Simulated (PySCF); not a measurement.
**Run report: C4H11ClO3Si, geometry relaxation**

- system: C4H11ClO3Si (chloromethyltrimethoxysilane)
- method: PBE0-D3(BJ)/ma-def2-SVP geometry optimisation, gas phase (PySCF 2.14.0)

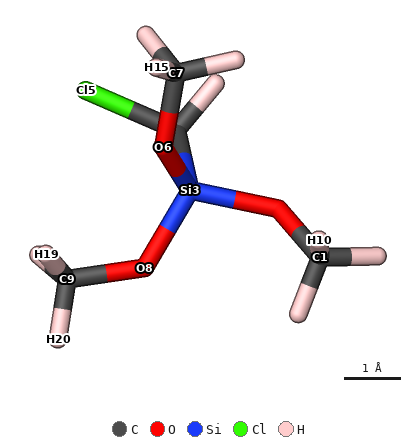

Fig. 1: The structure as given in the input (stick view, seen at a tilt; atoms are numbered from 1 in the order of the input). Bond lengths as drawn: C–Cl 1.78 Å, C–H 1.09 Å, C–O 1.41 Å, C–Si 1.91 Å and O–Si 1.62 to 1.63 Å.

### Input
```
{"job": {"xc": "PBE0", "basis": "ma-def2-SVP", "d3": "d3bj", "grid": 1, "kind": "geom"}, "charge": 0, "multiplicity": 1}
C     -2.197226    -0.866797    -1.520858
O     -1.323552    -1.112035    -0.446800
Si     0.011281    -0.292675    -0.038255
C      0.700351    -1.392493     1.366200
Cl     2.064872    -0.572327     2.169476
O     -0.217093     1.239177     0.461235
C     -0.789824     1.708412     1.656962
O      0.970487    -0.191642    -1.334646
C      2.210696     0.462785    -1.462191
H     -2.647305     0.123624    -1.432354
H     -2.976133    -1.628372    -1.489109
H     -1.660407    -0.926950    -2.467519
H      1.086623    -2.342662     1.007592
H     -0.033474    -1.594072     2.142256
H     -0.900348     2.788884     1.565236
H     -0.136925     1.480201     2.501421
H     -1.767223     1.253557     1.828635
H      2.957847    -0.004501    -0.819093
H      2.118337     1.514260    -1.190320
H      2.518720     0.374984    -2.503939
```

The first line tells a small driver script what to run in PySCF; the rest is the geometry in Å.

Machine: 1 CPU thread, shared host.

Command:
```bash
OMP_NUM_THREADS=1 python <driver script> task.json out
```

### What the program printed
```
step   0  E = -1133.32457599  max force = 0.022952
step   1  E = -1133.32851739  max force = 0.003640
step   2  E = -1133.32885196  max force = 0.001281
step   3  E = -1133.32895839  max force = 0.000656
step   4  E = -1133.32899496  max force = 0.000360
step   5  E = -1133.32900127  max force = 0.000135
optimisation converged
```

### Trajectory as extended XYZ (Å, eV, eV/Å), 6 frames, from step=0 to step=5
```
20
Properties=species:S:1:pos:R:3:forces:R:3 step=0 energy=-30839.33252
C    -2.1972   -0.8668   -1.5209    0.3252  -0.0947   0.4031
O    -1.3236   -1.1120   -0.4468   -0.8389  -0.3226  -0.1814
Si    0.0113   -0.2927   -0.0383    0.5778  -0.8605   1.1802
C     0.7004   -1.3925    1.3662   -0.0399   0.7186  -0.4717
Cl    2.0649   -0.5723    2.1695    0.4120   0.2366   0.2195
O    -0.2171    1.2392    0.4612   -0.1895   0.6760   0.1987
C    -0.7898    1.7084    1.6570    0.2770  -0.2310  -0.4890
O     0.9705   -0.1916   -1.3346    0.5642  -0.0948  -0.7384
C     2.2107    0.4628   -1.4622   -0.4975  -0.2626   0.0119
H    -2.6473    0.1236   -1.4324   -0.2586   0.3225  -0.0330
H    -2.9761   -1.6284   -1.4891   -0.2947  -0.1650  -0.1022
H    -1.6604   -0.9270   -2.4675    0.1191  -0.0444  -0.4211
H     1.0866   -2.3427    1.0076    0.0043  -0.3744  -0.2680
H    -0.0335   -1.5941    2.1423   -0.4031  -0.0961   0.1890
H    -0.9003    2.7889    1.5652   -0.0992   0.3187   0.0922
H    -0.1369    1.4802    2.5014    0.1862  -0.0047   0.3567
H    -1.7672    1.2536    1.8286   -0.3997  -0.0724   0.1154
H     2.9579   -0.0045   -0.8191    0.3352  -0.1250   0.1660
H     2.1183    1.5143   -1.1903    0.0287   0.4269   0.0589
H     2.5187    0.3750   -2.5039    0.1913   0.0491  -0.2868
20
Properties=species:S:1:pos:R:3:forces:R:3 step=1 energy=-30839.43977
C    -2.1658   -0.8644   -1.5276   -0.0921   0.0168  -0.0603
O    -1.3523   -1.1296   -0.4140    0.1782  -0.0363   0.1180
Si    0.0361   -0.3406    0.0032   -0.0858   0.1872  -0.0485
C     0.7643   -1.3383    1.4168    0.0177  -0.0840   0.0515
Cl    2.1625   -0.4991    2.1839   -0.1342  -0.0468  -0.1146
O    -0.2461    1.2241    0.4654    0.0748  -0.0622  -0.0785
C    -0.8248    1.6632    1.6643   -0.0452   0.0257   0.0485
O     1.0034   -0.2715   -1.3263   -0.0755  -0.0363   0.0648
C     2.1850    0.4704   -1.4892    0.1305   0.0156   0.0059
H    -2.6240    0.1392   -1.4652    0.0332  -0.0336   0.0043
H    -2.9746   -1.6115   -1.5501    0.0372   0.0282  -0.0048
H    -1.5988   -0.9314   -2.4720    0.0109  -0.0028   0.0422
H     1.1227   -2.3146    1.0586   -0.0080   0.0252   0.0118
H     0.0179   -1.5261    2.2026    0.0160   0.0165  -0.0017
H    -0.9531    2.7556    1.6090    0.0060  -0.0401   0.0114
H    -0.1798    1.4354    2.5315   -0.0071   0.0038  -0.0180
H    -1.8188    1.2102    1.8349    0.0287   0.0085  -0.0182
H     3.0036    0.0550   -0.8750   -0.0291   0.0368  -0.0343
H     2.0443    1.5294   -1.2132   -0.0300  -0.0324  -0.0033
H     2.4850    0.4171   -2.5471   -0.0262   0.0101   0.0239
20
Properties=species:S:1:pos:R:3:forces:R:3 step=2 energy=-30839.44888
C    -2.1418   -0.8693   -1.5398   -0.0096   0.0069  -0.0151
O    -1.3398   -1.1345   -0.4154    0.0194   0.0247  -0.0068
Si    0.0427   -0.3410    0.0071   -0.0474   0.0014  -0.0342
C     0.7199   -1.3705    1.4206    0.0123  -0.0392   0.0232
Cl    2.1337   -0.5642    2.1805    0.0096  -0.0053  -0.0030
O    -0.2195    1.2261    0.4672    0.0230  -0.0329  -0.0334
C    -0.8132    1.6582    1.6631   -0.0135   0.0154   0.0421
O     1.0254   -0.2804   -1.3112   -0.0126   0.0103   0.0659
C     2.1776    0.5081   -1.4858    0.0392  -0.0040  -0.0107
H    -2.5972    0.1348   -1.4830    0.0119  -0.0139  -0.0029
H    -2.9503   -1.6148   -1.5728    0.0142   0.0059   0.0031
H    -1.5602   -0.9386   -2.4746   -0.0027   0.0013   0.0207
H     1.0520   -2.3559    1.0625   -0.0156   0.0270   0.0006
H    -0.0343   -1.5354    2.2043    0.0141   0.0200  -0.0174
H    -0.9396    2.7505    1.6157    0.0048  -0.0193  -0.0048
H    -0.1774    1.4238    2.5352   -0.0139  -0.0018  -0.0182
H    -1.8090    1.2050    1.8180    0.0179   0.0016  -0.0112
H     3.0189    0.1202   -0.8864   -0.0172   0.0180  -0.0130
H     1.9982    1.5585   -1.2012   -0.0191  -0.0239   0.0016
H     2.4621    0.4722   -2.5482   -0.0147   0.0078   0.0135
20
Properties=species:S:1:pos:R:3:forces:R:3 step=3 energy=-30839.45177
C    -2.1126   -0.8799   -1.5572    0.0125  -0.0026   0.0191
O    -1.3316   -1.1421   -0.4166   -0.0325   0.0159  -0.0282
Si    0.0472   -0.3511    0.0171    0.0148  -0.0337  -0.0127
C     0.7112   -1.3854    1.4330   -0.0070   0.0116  -0.0130
Cl    2.1492   -0.6036    2.1693    0.0254   0.0025   0.0151
O    -0.2082    1.2169    0.4740   -0.0184   0.0092   0.0184
C    -0.8160    1.6438    1.6662    0.0126  -0.0075  -0.0138
O     1.0413   -0.2900   -1.2904    0.0236   0.0171   0.0125
C     2.1544    0.5501   -1.4839   -0.0187  -0.0242  -0.0066
H    -2.5669    0.1246   -1.5118   -0.0030   0.0044  -0.0047
H    -2.9202   -1.6247   -1.6025   -0.0041  -0.0052  -0.0009
H    -1.5124   -0.9528   -2.4790    0.0030  -0.0002  -0.0031
H     1.0160   -2.3792    1.0770   -0.0041  -0.0057   0.0024
H    -0.0395   -1.5245    2.2238    0.0031   0.0014   0.0093
H    -0.9380    2.7359    1.6238    0.0002   0.0077  -0.0021
H    -0.1916    1.4012    2.5433   -0.0016  -0.0026   0.0063
H    -1.8139    1.1917    1.8040   -0.0051  -0.0009   0.0011
H     3.0225    0.1959   -0.9041    0.0058   0.0044   0.0023
H     1.9322    1.5880   -1.1879   -0.0063   0.0019   0.0050
H     2.4167    0.5330   -2.5518   -0.0002   0.0067  -0.0067
20
Properties=species:S:1:pos:R:3:forces:R:3 step=4 energy=-30839.45277
C    -2.0865   -0.8887   -1.5766    0.0055  -0.0014   0.0110
O    -1.3252   -1.1463   -0.4223   -0.0185   0.0006  -0.0168
Si    0.0524   -0.3603    0.0244    0.0005  -0.0130   0.0084
C     0.7042   -1.3945    1.4455    0.0035   0.0061  -0.0146
Cl    2.1647   -0.6350    2.1616    0.0134   0.0031   0.0080
O    -0.2054    1.2072    0.4834   -0.0093   0.0070   0.0124
C    -0.8197    1.6296    1.6735    0.0019  -0.0016  -0.0110
O     1.0571   -0.2954   -1.2738    0.0151   0.0026  -0.0012
C     2.1353    0.5843   -1.4846   -0.0085  -0.0059  -0.0038
H    -2.5417    0.1159   -1.5433   -0.0036   0.0041  -0.0024
H    -2.8930   -1.6340   -1.6330   -0.0041  -0.0032  -0.0016
H    -1.4705   -0.9649   -2.4876    0.0014  -0.0005  -0.0047
H     0.9849   -2.3980    1.0971   -0.0005  -0.0077   0.0047
H    -0.0413   -1.5096    2.2451   -0.0020  -0.0005   0.0043
H    -0.9349    2.7227    1.6374    0.0007   0.0054   0.0008
H    -0.2044    1.3776    2.5546    0.0018  -0.0016   0.0039
H    -1.8214    1.1824    1.8001   -0.0038   0.0013   0.0025
H     3.0266    0.2578   -0.9243    0.0041  -0.0016   0.0016
H     1.8818    1.6115   -1.1765    0.0008   0.0040   0.0029
H     2.3761    0.5838   -2.5578    0.0019   0.0028  -0.0046
20
Properties=species:S:1:pos:R:3:forces:R:3 step=5 energy=-30839.45294
C    -2.0803   -0.8911   -1.5840    0.0012  -0.0011  -0.0010
O    -1.3239   -1.1489   -0.4268   -0.0025  -0.0016  -0.0001
Si    0.0523   -0.3636    0.0266    0.0070  -0.0046  -0.0030
C     0.7063   -1.3991    1.4458   -0.0053   0.0033   0.0022
Cl    2.1750   -0.6453    2.1525    0.0016   0.0011   0.0005
O    -0.2091    1.2026    0.4888   -0.0029  -0.0001   0.0051
C    -0.8231    1.6254    1.6783   -0.0013  -0.0001  -0.0011
O     1.0616   -0.2945   -1.2680    0.0038   0.0032  -0.0042
C     2.1299    0.5959   -1.4828   -0.0032  -0.0016   0.0004
H    -2.5357    0.1136   -1.5533   -0.0009   0.0012   0.0007
H    -2.8868   -1.6363   -1.6440   -0.0009  -0.0002  -0.0001
H    -1.4605   -0.9676   -2.4927   -0.0007   0.0004  -0.0010
H     0.9795   -2.4056    1.0999   -0.0002  -0.0017  -0.0005
H    -0.0351   -1.5076    2.2504    0.0008  -0.0012   0.0014
H    -0.9322    2.7194    1.6449    0.0013   0.0012   0.0004
H    -0.2111    1.3681    2.5604    0.0002  -0.0007   0.0001
H    -1.8277    1.1837    1.8023   -0.0004   0.0015   0.0004
H     3.0284    0.2744   -0.9308    0.0005  -0.0017  -0.0005
H     1.8699    1.6192   -1.1672    0.0013   0.0016   0.0017
H     2.3628    0.6035   -2.5578    0.0004   0.0011  -0.0013
```

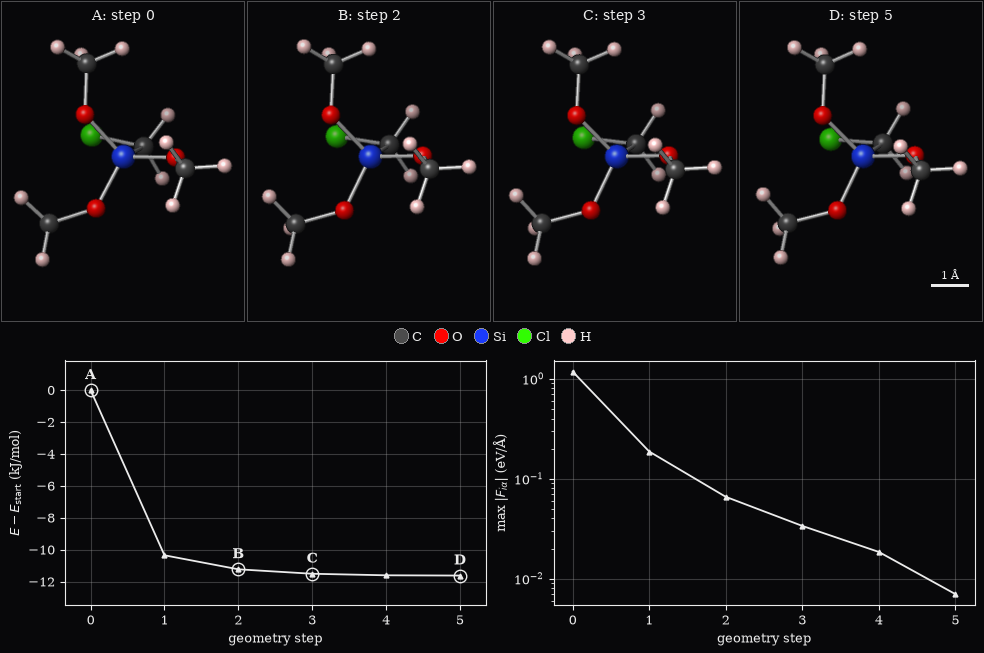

Fig. 2: Frames of the relaxation (ball-and-stick view, seen at a tilt) above the curves, on which the letters mark them (steps are counted from 0).

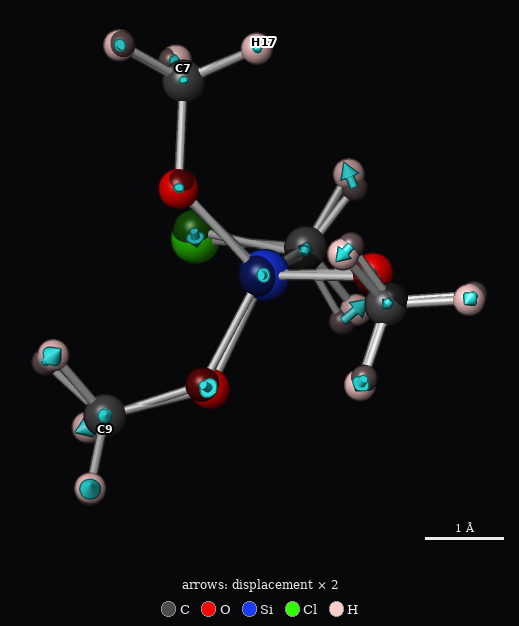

Fig. 3: Start (faint) and end (solid) with the displacements as teal arrows, magnified 2 times (ball-and-stick view, seen at a tilt). The two geometries are laid on each other by the best rigid fit. The atom that moves furthest after the best rigid fit is H13 (0.23 Å). Largest moves by element: H 0.23 Å, O 0.19 Å, Cl 0.15 Å, Si 0.10 Å, C 0.10 Å. Distances before and after: Si3–C4 1.912 → 1.875 Å, O2–Si3 1.619 → 1.648 Å, Si3–O8 1.616 → 1.643 Å, Si3–O6 1.627 → 1.654 Å. Among the angles that change: Si3–O6–C7 129.2° → 126.2°, O2–Si3–O6 116.0° → 113.3°, O2–Si3–C4 101.0° → 103.7°. The energy falls by 11.6 kJ/mol in 5 geometry steps. The largest force component goes from 1.2 to 0.007 eV/Å. (Atoms are counted from 1 in the order of the input.)

### Summary

- outcome: converged
- total energy: −1133.329001 hartree
- dipole moment: 1.52 D
- point group: C1
- wall time: 1.8 min
- peak memory: 1.1 GiB

Hardware used: one thread of Intel Xeon 6975P-C. The machine was shared with other jobs.
